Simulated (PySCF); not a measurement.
**C₂H₁₀OSi₄ (SMILES C#C[Si]([SiH3])([SiH3])[SiH2]O): density, localisation and related maps**

The calculation's input:

```
{"job": {"kind": "uv", "xc": "wB97X-D", "basis": "def2-SVPD", "nstates": 8, "ntriplets": 3}, "charge": 0, "multiplicity": 1}
C      2.784012     0.288096     0.959408
C      1.664167     0.069359     0.572994
Si    -0.078591    -0.228567    -0.028069
Si     0.011952    -2.271589    -1.145583
Si    -1.343248    -0.274249     1.939418
Si    -0.531432     1.598008    -1.407177
O     -0.241665     2.976979    -0.587827
H      3.765060     0.463391     1.300087
H      0.420231    -3.372610    -0.271948
H     -1.314322    -2.620651    -1.665785
H      0.926120    -2.279543    -2.289270
H     -0.973010    -1.380979     2.825697
H     -1.244783     0.950969     2.736517
H     -2.764774    -0.451163     1.621767
H      0.251884     1.604427    -2.650279
H     -1.942080     1.784215    -1.732166
H      0.603482     3.155937    -0.187693
```

Launched as:

```sh
OMP_NUM_THREADS=1 python probes_run.py task.json out
```

Geometry: GFN2-xTB.

Computed with wB97X-D/def2-SVPD, SCF density, gas phase in PySCF.

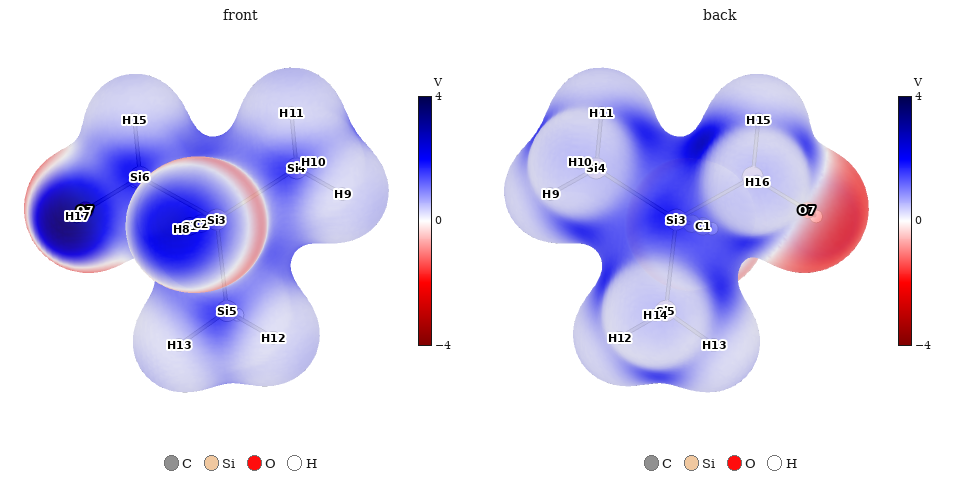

Figure 1. The molecular electrostatic potential painted on the density surface at 0.004 e/bohr³, seen from the front and from behind; the colour scale runs from red (negative) to blue (positive).

Q: Which sites attract a positive test charge, and which a negative one?

A: A positive charge is drawn to the negative regions and a negative charge to the positive ones. The most negative region (about −1.5 V) lies over O7, the most positive (about +3.3 V) over H17. O7 is a likely acceptor of a hydrogen bond.

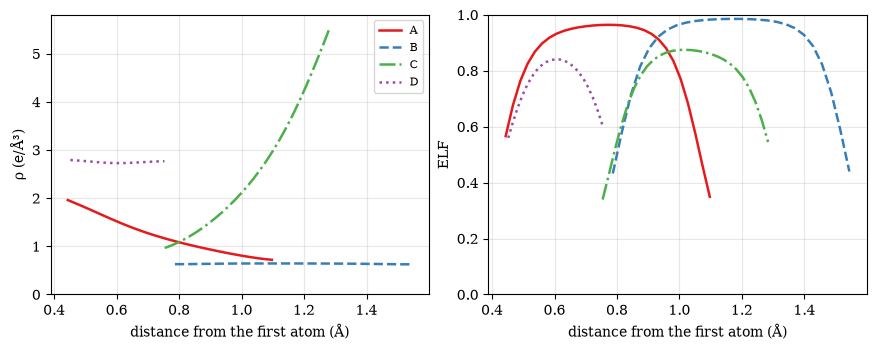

Figure 2. Electron density and ELF along straight lines between neighbouring atoms. The curves leave out the atomic cores.

Q: Which curve belongs to which contact (C–C, C–Si, Si–O and Si–Si)? The first atom named is at distance zero.

A: Curve A: C–Si (1.87 Å): ρ at the midpoint is about 0.89 e/Å³; the ELF peaks at about 0.95 between the atoms (a shared electron pair). Curve B: Si–Si (2.33 Å): the density is about 0.64 e/Å³ at the midpoint; the ELF peaks at about 1 between the atoms; localised, covalent bonding. Curve C: Si–O (1.63 Å): the density is about 1.1 e/Å³ at the midpoint; the ELF peaks at about 0.85 between the atoms: a shared but strongly polarised pair. Curve D: C–C (1.20 Å): the density is about 2.7 e/Å³ at the midpoint; the ELF peaks at about 0.85 between the atoms (a multiple bond).

Time and hardware: the TDDFT wB97X-D/def2-SVPD run behind this (17 atoms in its input) took 2.2 min of wall time on one thread of Arm Neoverse N1, with a peak memory of 1 GiB. The host was shared with other jobs, which can slow a run.
